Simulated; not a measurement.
# In on the Si site in SiC: how the atoms around it move

In on the Si site in SiC, a crystal with space group F4̄3m: neutral, in a supercell of 54 atoms whose total spin moment was set to 1 μB. The atoms were relaxed with r²SCAN.

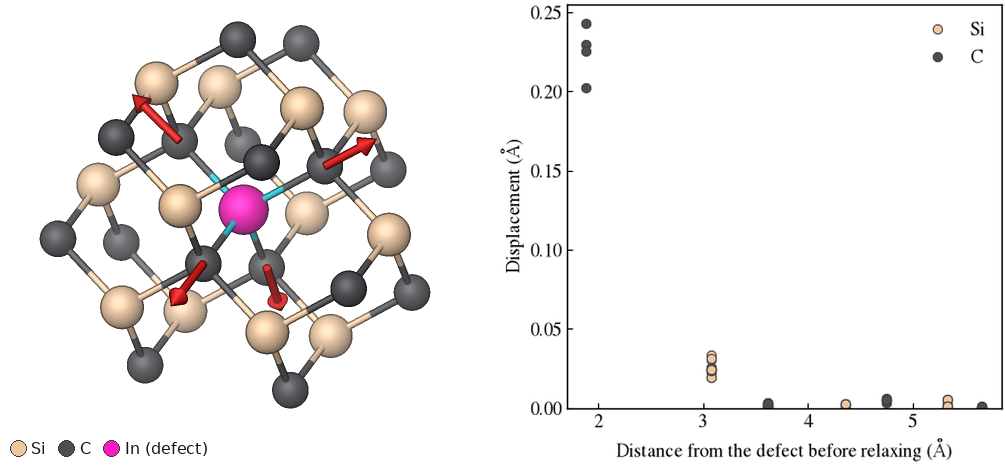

Left: the surroundings of the defect before relaxing, with arrows 6 times as long as the displacements. Right: how far each other atom moves.

The nearest neighbours of the In atom are four C. Their distance from it grows from 1.89 to 2.11 Å on average. The largest displacement of another atom is 0.24 Å; beyond 4.6 Å, half the shortest distance between a defect and its periodic image, no atom moves by more than 0.01 Å.

Run time: 10 min on 4 threads of Arm Neoverse V1, shared host (relaxation of atoms, r2SCAN, spin-polarised, InSi26C27, 54 atoms, k-mesh 2×2×2, cutoff 500 eV).
